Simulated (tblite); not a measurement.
**Run report: AlF$_{3}$, geometry relaxation**

AlF$_{3}$, SMILES [F][Al]([F])[F], computed with GFN2-xTB geometry optimisation, gas phase (tblite 0.8.0).

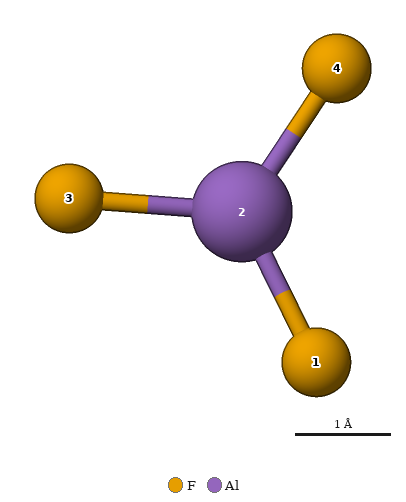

Fig. 1: The structure as given in the input (ball-and-stick view, seen on its broad side; atoms are numbered from 1 in the order of the input). Sticks mark near contacts. Bond lengths as drawn: Al–F 1.79 to 1.82 Å.

## Input
```
{"job": {"kind": "relax", "xc": "GFN2-xTB", "basis": "xTB"}, "charge": 0, "multiplicity": 1}
F     -1.002200    -1.484600    -0.031900
Al    -0.003700    -0.005300     0.053800
F      1.813400    -0.121800    -0.021500
F     -0.787100     1.621200    -0.046100
```

The first line tells a small driver script what to run in tblite; the rest is the geometry in Å.

Launch command:
```bash
OMP_NUM_THREADS=1 python <driver script> task.json out
```

## The program's output
```
step      E/eV     max force
  0    -420.93919    2.888
  1    -421.25511    2.529
  2    -421.67019    2.464
  3    -421.79860    0.852
  4    -421.83058    0.211
  5    -421.83228    0.096
  6    -421.83248    0.085
  7    -421.83311    0.011
  8    -421.83312    0.006
```

## Trajectory as extended XYZ (Å, eV, eV/Å), 9 frames, from step=0 to step=8
```
4
Properties=species:S:1:pos:R:3:forces:R:3 step=0 energy=-420.93919
F    -1.0022   -1.4846   -0.0319    1.4570   2.1540   0.2500
Al   -0.0037   -0.0053    0.0538    0.2160   0.1660  -0.7670
F     1.8134   -0.1218   -0.0215   -2.8720   0.1770   0.2410
F    -0.7871    1.6212   -0.0461    1.1980  -2.4970   0.2760
4
Properties=species:S:1:pos:R:3:forces:R:3 step=1 energy=-421.25511
F    -0.9814   -1.4538   -0.0283    1.2680   1.8690   0.2040
Al   -0.0006   -0.0029    0.0429    0.1990   0.1400  -0.6260
F     1.7724   -0.1192   -0.0181   -2.5160   0.1590   0.1960
F    -0.7700    1.5855   -0.0422    1.0480  -2.1680   0.2270
4
Properties=species:S:1:pos:R:3:forces:R:3 step=2 energy=-421.67019
F    -0.8810   -1.3059   -0.0122   -0.7510  -1.1270   0.0090
Al    0.0152    0.0082   -0.0067   -0.7940  -0.5760  -0.0210
F     1.5734   -0.1066   -0.0026    2.4580  -0.1740   0.0210
F    -0.6870    1.4140   -0.0243   -0.9130   1.8770  -0.0090
4
Properties=species:S:1:pos:R:3:forces:R:3 step=3 energy=-421.79860
F    -0.9234   -1.3685   -0.0180    0.3180   0.4570   0.0670
Al    0.0032   -0.0004    0.0112    0.2120   0.1360  -0.2080
F     1.6650   -0.1126   -0.0081   -0.8480   0.0530   0.0660
F    -0.7244    1.4911   -0.0309    0.3180  -0.6460   0.0750
4
Properties=species:S:1:pos:R:3:forces:R:3 step=4 energy=-421.83058
F    -0.9114   -1.3511   -0.0156    0.0470   0.0540   0.0420
Al    0.0056    0.0011    0.0040    0.0920   0.0580  -0.1270
F     1.6407   -0.1111   -0.0058   -0.2060   0.0120   0.0420
F    -0.7144    1.4706   -0.0283    0.0680  -0.1240   0.0430
4
Properties=species:S:1:pos:R:3:forces:R:3 step=5 energy=-421.83228
F    -0.9085   -1.3470   -0.0145   -0.0080  -0.0280   0.0320
Al    0.0071    0.0021    0.0005   -0.0130  -0.0040  -0.0950
F     1.6335   -0.1107   -0.0047    0.0290  -0.0030   0.0320
F    -0.7116    1.4651   -0.0271   -0.0080   0.0350   0.0310
4
Properties=species:S:1:pos:R:3:forces:R:3 step=6 energy=-421.83248
F    -0.9086   -1.3474   -0.0140   -0.0030  -0.0190   0.0280
Al    0.0070    0.0021   -0.0008   -0.0110  -0.0030  -0.0840
F     1.6338   -0.1107   -0.0042    0.0180  -0.0020   0.0280
F    -0.7117    1.4656   -0.0267   -0.0040   0.0250   0.0280
4
Properties=species:S:1:pos:R:3:forces:R:3 step=7 energy=-421.83311
F    -0.9085   -1.3490   -0.0106    0.0090   0.0030   0.0010
Al    0.0064    0.0021   -0.0111   -0.0050   0.0000  -0.0030
F     1.6342   -0.1109   -0.0008   -0.0110   0.0000   0.0010
F    -0.7116    1.4673   -0.0232    0.0070  -0.0030   0.0010
4
Properties=species:S:1:pos:R:3:forces:R:3 step=8 energy=-421.83312
F    -0.9083   -1.3489   -0.0105    0.0050  -0.0030   0.0000
Al    0.0063    0.0021   -0.0115   -0.0040   0.0010   0.0010
F     1.6339   -0.1109   -0.0006   -0.0050   0.0000   0.0000
F    -0.7114    1.4671   -0.0231    0.0040   0.0030   0.0000
```

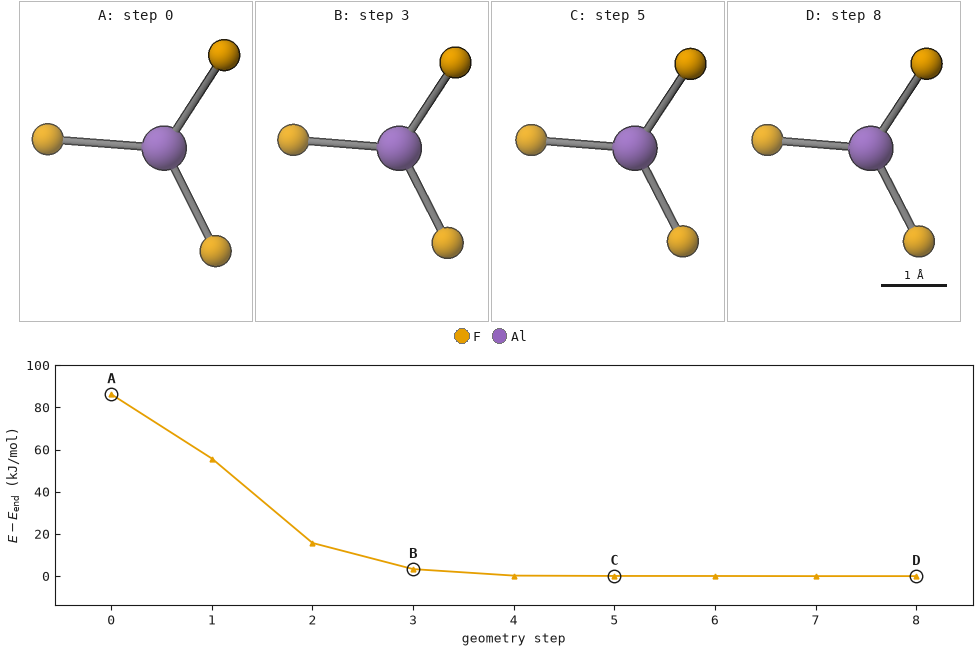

Fig. 2: Frames of the relaxation (ball-and-stick view, seen at a tilt) above the curves, on which the letters mark them (steps are counted from 0).

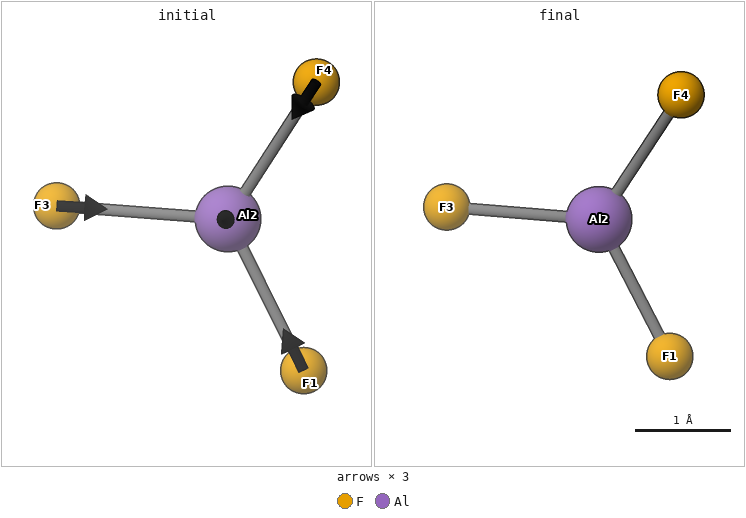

Fig. 3: Before (left) and after (right) the relaxation, at one scale (ball-and-stick view, seen at a tilt). The black arrows give the displacements, magnified 3 times. After 8 geometry steps the energy has fallen by 86.3 kJ/mol. The largest force component goes from 2.9 to 0.005 eV/Å. F3 moves most after the best rigid fit: 0.18 Å. Largest moves by element: F 0.18 Å, Al 0.07 Å. Among the contacts that change: Al2–F3 1.822 → 1.632 Å, Al2–F4 1.808 → 1.631 Å, F1–Al2 1.787 → 1.631 Å. (Atoms are counted from 1 in the order of the input.)

## Key numbers

```tsv
quantity	value
outcome	converged
total energy	−421.8331 eV
hardware	1 CPU thread, shared host
peak memory	0.19 GiB
```

The GFN2-xTB geometry optimisation behind this (4 atoms in its input) took 0.03 s of wall time on one thread of Arm Neoverse V1. The machine was shared with other jobs, which can slow a run.
